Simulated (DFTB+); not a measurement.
# CH3O2S− (SMILES CS(=O)[O-]) at DFTB2-D4

What is the vertical singlet–triplet gap of CH3O2S− at DFTB2-D4? 

The calculation is run with DFTB+ 25.1.

3 further runs of the same task are left out: 1 that didn't finish, 2 set aside as unsound or not needed.

### Step 1. The system as given

CH3O2S− has 7 atoms, charge -1, and is taken as a singlet. As SMILES, `CS(=O)[O-]`. The shape is that of a GFN2-xTB optimisation.

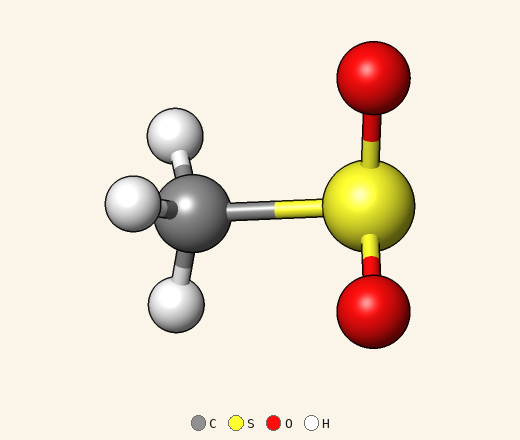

The structure, seen from a chosen angle (carbon grey, sulfur yellow, oxygen red, hydrogen white).

### Step 2. Energy and gradient at DFTB2-D4

File geo.xyz:

```xyz
7

C     -0.367690     0.667530    -0.242080
S      0.567030    -1.029570    -0.192170
O      1.787370    -0.670050     0.590380
O     -0.388540    -1.867420     0.592970
H      0.263970     1.393420    -0.746120
H     -0.561750     0.976210     0.778850
H     -1.300390     0.529870    -0.781830
```

File dftb_in.hsd:

```
Geometry = xyzFormat {
  <<< "geo.xyz"
}
Hamiltonian = DFTB {
  SCC = Yes
  SlaterKosterFiles = Type2FileNames {
    Prefix = "slakos/"
    Separator = ""
    Suffix = ".spl"
    LowerCaseTypeName = Yes
  }
  MaxAngularMomentum = {
    C = "p"
    S = "d"
    O = "p"
    H = "s"
  }
  Charge = -1
  SCCTolerance = 1e-08
  MaxSCCIterations = 300
  Filling = Fermi {
    Temperature [Kelvin] = 300
  }
  SpinPolarisation = Colinear {
    UnpairedElectrons = 0
  }
  SpinConstants = {
    ShellResolvedSpin = No
    C = -0.023
    S = -0.016
    O = -0.028
    H = -0.072
  }
  Dispersion = DftD4 {
    s6 = 1.0
    s8 = 1.2916225
    s9 = 0.0
    a1 = 0.5965326
    a2 = 4.8778602
  }
}
Analysis = {
  PrintForces = Yes
}
Options = {
  WriteResultsTag = Yes
}
InputVersion = 25.1
```

Started as:

```console
$ dftb+ > run.log
```

Standard output:

```text
|  DFTB+ development version (commit: a23bfb2)

Reading input file 'dftb_in.hsd'
Parser version: 14

--------------------------------------------------------------------------------
Reading SK-files:
./slakos/cc.spl
./slakos/cs.spl
./slakos/co.spl
./slakos/ch.spl
./slakos/ss.spl
./slakos/so.spl
./slakos/sh.spl
./slakos/oo.spl
./slakos/oh.spl
./slakos/hh.spl
Done.

Processed input in HSD format written to 'dftb_pin.hsd'

Starting initialization...
--------------------------------------------------------------------------------
WARNING!
-> Dipole printed for a charged system : origin dependent quantity
OpenMP threads:              1
Chosen random seed:          159343394
Current stacksize:           unlimited
Mode:                        Static calculation
Self consistent charges:     Yes
SCC-tolerance:                 0.100000E-07
Max. scc iterations:                    300
Shell resolved Hubbard:      No
Spin polarisation:           Yes
Nr. of up electrons:            13.000000
Nr. of down electrons:          13.000000
Periodic boundaries:         No
Electronic solver:           Relatively robust
Mixer:                       Broyden mixer
Mixing parameter:                  0.200000
Nr. of chrg. vec. in memory:            300
Max. SCC-cycles:                        300
Electronic temperature:              0.950045E-03 H      0.258520E-01 eV
Initial charges:             Set automatically (system chrg:  -0.100E+01)
Included shells:             C:  s, p
                             S:  s, p, d
                             O:  s, p
                             H:  s
Using DFT-D4 dispersion corrections
Spin coupling constants:     C   1(s)-1(s):  -0.230000E-01
                             C   1(s)-2(p):  -0.230000E-01
                             C   2(p)-1(s):  -0.230000E-01
                             C   2(p)-2(p):  -0.230000E-01
                             S   1(s)-1(s):  -0.160000E-01
                             S   1(s)-2(p):  -0.160000E-01
                             S   1(s)-3(d):  -0.160000E-01
                             S   2(p)-1(s):  -0.160000E-01
                             S   2(p)-2(p):  -0.160000E-01
                             S   2(p)-3(d):  -0.160000E-01
                             S   3(d)-1(s):  -0.160000E-01
                             S   3(d)-2(p):  -0.160000E-01
                             S   3(d)-3(d):  -0.160000E-01
                             O   1(s)-1(s):  -0.280000E-01
                             O   1(s)-2(p):  -0.280000E-01
                             O   2(p)-1(s):  -0.280000E-01
                             O   2(p)-2(p):  -0.280000E-01
                             H   1(s)-1(s):  -0.720000E-01
Extra options:
                             Mulliken analysis
                             Force calculation
Force type                   original

--------------------------------------------------------------------------------

***  Geometry step: 0

 iSCC Total electronic   Diff electronic      SCC error
    1   -0.12302149E+02    0.00000000E+00    0.63184552E+00
    2   -0.12267894E+02   -0.12302149E+02    0.28694657E+00
    3   -0.12313739E+02    0.34255097E-01    0.12886185E+00
    4   -0.12325630E+02   -0.45845494E-01    0.79467889E-02
    5   -0.12325667E+02   -0.11890418E-01    0.66340502E-02
    6   -0.12325688E+02   -0.37589680E-04    0.13552775E-02
    7   -0.12325690E+02   -0.20791626E-04    0.64268276E-03
    8   -0.12325690E+02   -0.14744564E-05    0.36860546E-03
    9   -0.12325690E+02   -0.23123557E-06    0.15686222E-03
   10   -0.12325690E+02   -0.35164490E-07    0.29959872E-05
   11   -0.12325690E+02   -0.98151016E-08    0.13375051E-05
   12   -0.12325690E+02   -0.52615690E-11    0.43597533E-07
   13   -0.12325690E+02   -0.13571366E-11    0.10508015E-07
   14   -0.12325690E+02    0.35527137E-14    0.15749069E-10

Total Energy:                      -12.0043946226 H         -326.6562 eV
Extrapolated to 0K:                -12.0043946226 H         -326.6562 eV
Total Mermin free energy:          -12.0043946226 H         -326.6562 eV
Force related energy:              -12.0043946226 H         -326.6562 eV

--------------------------------------------------------------------------------
--------------------------------------------------------------------------------
SCC                                    +       0.01 ( 84.4%)       0.01 ( 83.3%)
--------------------------------------------------------------------------------
Missing                                +       0.00 ( 15.6%)       0.00 ( 16.7%)
Total                                  =       0.02 (100.0%)       0.02 (100.0%)
--------------------------------------------------------------------------------
```

detailed.out:

```text
Fermi distribution function

Calculation with static geometry

********************************************************************************
 iSCC Total electronic   Diff electronic      SCC error
   14   -0.12325690E+02    0.35527137E-14    0.15749069E-10
********************************************************************************

 Total charge:    -1.00000000

 Atomic gross charges (e)
 Atom           Charge
    1      -0.27866440
    2       0.02738102
    3      -0.40774209
    4      -0.40791458
    5       0.01380231
    6       0.04007561
    7       0.01306213

Nr. of electrons (up):     13.00000000
Atom populations (up)
 Atom       Population
    1       2.13933220
    2       2.98630949
    3       3.20387104
    4       3.20395729
    5       0.49309885
    6       0.47996219
    7       0.49346893

l-shell populations (up)
 Atom Sh.   l       Population
    1   1   0       0.64938267
    1   2   1       1.48994953
    2   1   0       0.78755676
    2   2   1       1.51843618
    2   3   2       0.68031655
    3   1   0       0.88717793
    3   2   1       2.31669311
    4   1   0       0.88722360
    4   2   1       2.31673369
    5   1   0       0.49309885
    6   1   0       0.47996219
    7   1   0       0.49346893

Orbital populations (up)
 Atom Sh.   l   m       Population  Label
    1   1   0   0       0.64938267  s
    1   2   1  -1       0.53428194  p_y
    1   2   1   0       0.47087696  p_z
    1   2   1   1       0.48479063  p_x
    2   1   0   0       0.78755676  s
    2   2   1  -1       0.44711885  p_y
    2   2   1   0       0.66067507  p_z
    2   2   1   1       0.41064225  p_x
    2   3   2  -2       0.14192173  d_xy
    2   3   2  -1       0.08312968  d_yz
    2   3   2   0       0.19205238  d_z2
    2   3   2   1       0.10859430  d_xz
    2   3   2   2       0.15461847  d_x2-y2
    3   1   0   0       0.88717793  s
    3   2   1  -1       0.79765135  p_y
    3   2   1   0       0.77094469  p_z
    3   2   1   1       0.74809707  p_x
    4   1   0   0       0.88722360  s
    4   2   1  -1       0.77294433  p_y
    4   2   1   0       0.77060467  p_z
    4   2   1   1       0.77318469  p_x
    5   1   0   0       0.49309885  s
    6   1   0   0       0.47996219  s
    7   1   0   0       0.49346893  s

Nr. of electrons (down):     13.00000000
Atom populations (down)
 Atom       Population
    1       2.13933220
    2       2.98630949
    3       3.20387104
    4       3.20395729
    5       0.49309885
    6       0.47996219
    7       0.49346893

l-shell populations (down)
 Atom Sh.   l       Population
    1   1   0       0.64938267
    1   2   1       1.48994953
    2   1   0       0.78755676
    2   2   1       1.51843618
    2   3   2       0.68031655
    3   1   0       0.88717793
    3   2   1       2.31669311
    4   1   0       0.88722360
    4   2   1       2.31673369
    5   1   0       0.49309885
    6   1   0       0.47996219
    7   1   0       0.49346893

Orbital populations (down)
 Atom Sh.   l   m       Population  Label
    1   1   0   0       0.64938267  s
    1   2   1  -1       0.53428194  p_y
    1   2   1   0       0.47087696  p_z
    1   2   1   1       0.48479063  p_x
    2   1   0   0       0.78755676  s
    2   2   1  -1       0.44711885  p_y
    2   2   1   0       0.66067507  p_z
    2   2   1   1       0.41064225  p_x
    2   3   2  -2       0.14192173  d_xy
    2   3   2  -1       0.08312968  d_yz
    2   3   2   0       0.19205238  d_z2
    2   3   2   1       0.10859430  d_xz
    2   3   2   2       0.15461847  d_x2-y2
    3   1   0   0       0.88717793  s
    3   2   1  -1       0.79765135  p_y
    3   2   1   0       0.77094469  p_z
    3   2   1   1       0.74809707  p_x
    4   1   0   0       0.88722360  s
    4   2   1  -1       0.77294433  p_y
    4   2   1   0       0.77060467  p_z
    4   2   1   1       0.77318469  p_x
    5   1   0   0       0.49309885  s
    6   1   0   0       0.47996219  s
    7   1   0   0       0.49346893  s

Spin  up
Fermi level:                         0.1535967618 H            4.1796 eV
Band energy:                        -2.3143456914 H          -62.9766 eV
TS:                                  0.0000000000 H            0.0000 eV
Band free energy (E-TS):            -2.3143456914 H          -62.9766 eV
Extrapolated E(0K):                 -2.3143456914 H          -62.9766 eV
Input / Output electrons (up):     13.0000000000     13.0000000000

Spin  down
Fermi level:                         0.1535967618 H            4.1796 eV
Band energy:                        -2.3143456914 H          -62.9766 eV
TS:                                  0.0000000000 H            0.0000 eV
Band free energy (E-TS):            -2.3143456914 H          -62.9766 eV
Extrapolated E(0K):                 -2.3143456914 H          -62.9766 eV
Input / Output electrons (down):     13.0000000000     13.0000000000

Energy H0:                         -12.4905867617 H         -339.8862 eV
Energy SCC:                          0.1648969762 H            4.4871 eV
Energy SPIN:                         0.0000000000 H            0.0000 eV
Total Electronic energy:           -12.3256897855 H         -335.3991 eV
Repulsive energy:                    0.3236028917 H            8.8057 eV
Dispersion energy:                  -0.0023077288 H           -0.0628 eV
Total energy:                      -12.0043946226 H         -326.6562 eV
Extrapolated to 0:                 -12.0043946226 H         -326.6562 eV
Total Mermin free energy:          -12.0043946226 H         -326.6562 eV
Force related energy:              -12.0043946226 H         -326.6562 eV

Non-constrained calculation

SCC converged

Total Forces
    1      0.005771721374     -0.010460034453     -0.004099877920
    2     -0.000758203107      0.001029400537     -0.013886781735
    3      0.026387615095      0.006786976592      0.009142175559
    4     -0.019702828902     -0.018563269922      0.009019667750
    5     -0.000588691483      0.009474556581     -0.003071690144
    6     -0.003449082544      0.006067833684      0.006084670242
    7     -0.007660530434      0.005664536982     -0.003188163752

Maximal derivative component:        0.263876E-01 au

Warning: dipole moment is not defined absolutely!
Dipole moment:   -0.92249209    1.67434215   -0.77422880 au
Dipole moment:   -2.34474119    4.25575358   -1.96789348 Debye
```

It took 0.12 s on 1 thread of Intel Xeon Platinum 8259CL at 2.50GHz (Skylake/Cascade Lake), shared host.

(Continued in part 2 of 2.)
